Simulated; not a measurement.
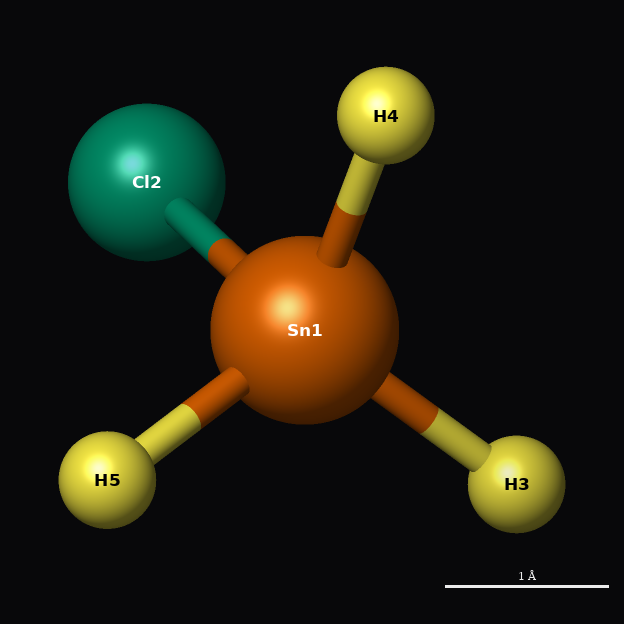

The view is orthographic, and the bar gives the scale. Computed geometry: PBE0-D4/def2-TZVP optimisation.

Reconstruct the coordinates (Å) as seen: x to the right, y up, z towards the viewer, origin at the mean of the atomic positions.

```xyz
5
ClH3Sn
Sn   0.08  -0.07   0.15
Cl  -0.90   0.84  -1.76
H    1.38  -1.02  -0.39
H    0.58   1.25   1.10
H   -1.14  -0.99   0.90
```

A run of the PBE0-D4/def2-TZVP relaxation behind this (5 atoms in its input) took 3.1 s of wall time on 4 threads of Arm Neoverse V2. The host was shared, and the program was a development build.
